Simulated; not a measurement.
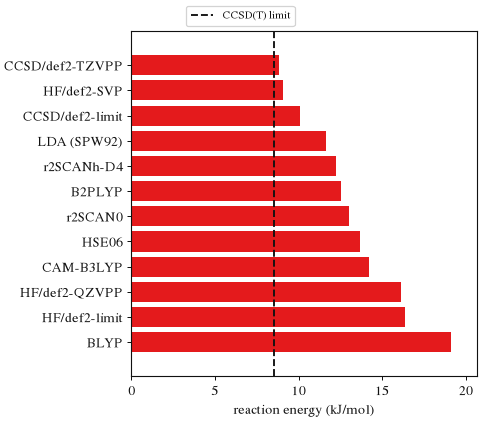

Electronic reaction energy of AlSiNH₆SO ([NH2][Al]([SH])[O][SiH3]) + GeCl₂ ([Cl][Ge][Cl]) [singlet] → AlNH₃SCl ([NH2][Al]([SH])[Cl]) + GeSiH₃OCl ([SiH3][O][Ge][Cl]) [singlet] (SMILES in brackets) at several levels (functionals in def2-TZVPP unless a basis is named), isolated molecules at PBE0-D4 triple-zeta geometries, minima by their frequencies, no zero-point or thermal terms. The line is frozen-core CCSD(T) at the basis limit (MP2 extrapolated from triple and quadruple zeta, plus CCSD(T) less MP2 in a smaller set). B2PLYP holds a correlation term that converges slowly with the basis, so part of the distance to the limit is basis error. No dispersion term is added to B2PLYP, r2SCAN0, HSE06, CAM-B3LYP and BLYP. The distance of CCSD/def2-TZVPP and HF/def2-SVP to the limit includes basis error.

What do zero-point energy and temperature add?

Zero-point change 0.4 kJ/mol; at 298.15 K and 1 bar the CCSD(T) limit plus thermal terms gives an enthalpy of reaction of 8.0 and a free energy of 12.5 kJ/mol (harmonic PBE0-D4 modes, ideal gas).

What range do the values span, the line included?

From 8.5 kJ/mol (CCSD(T) limit) to 19.1 kJ/mol (BLYP).

Known limits of this run: no scalar relativity up to krypton; outer-core shells are correlated without core-valence functions, which makes the correlated values less sure; one conformer of each flexible molecule.
